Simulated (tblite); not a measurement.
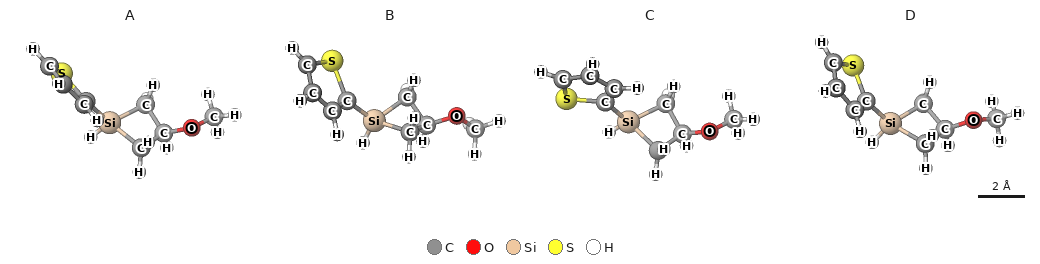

4 geometries from one relaxation of C8H12OSSi, in shuffled order. A ball-and-stick model, seen at a tilt.

All numbers below come from GFN2-xTB geometry optimisation, gas phase (tblite 0.8.0). 

### Put them in the order of the run, from the start to the converged end.

B, D, A, C. They are steps 0, 73, 162, 235, at +203.4 kJ/mol, +7.29 kJ/mol, +1.81 kJ/mol relative to the last. The largest move after the best rigid fit is that of an H atom, 2.71 Å. Largest moves by element: H 2.71 Å, S 2.03 Å, C 1.37 Å, O 0.91 Å, Si 0.37 Å. Among the contacts that change: C–S 1.900 → 1.717 Å, C–C 1.340 → 1.410 Å, C–H 1.127 → 1.076 Å, C–C 1.486 → 1.536 Å. Among the angles between lasting bonds that change: C–C–C 87.9° → 100.0°, Si–C–H 109.8° → 120.0°, H–C–H 117.8° → 108.2°. Among other motions, torsion angles change about C–Si by about 100°, C–O by about 45°. The energy falls by 203.4 kJ/mol in 235 geometry steps.

Time and hardware: the GFN2-xTB geometry optimisation behind this (23 atoms in its input) took 3.4 s (wall time) on 2 threads of Intel Xeon Platinum 8488C, with a peak memory of 0.18 GiB. The host was shared, so the time is rough.
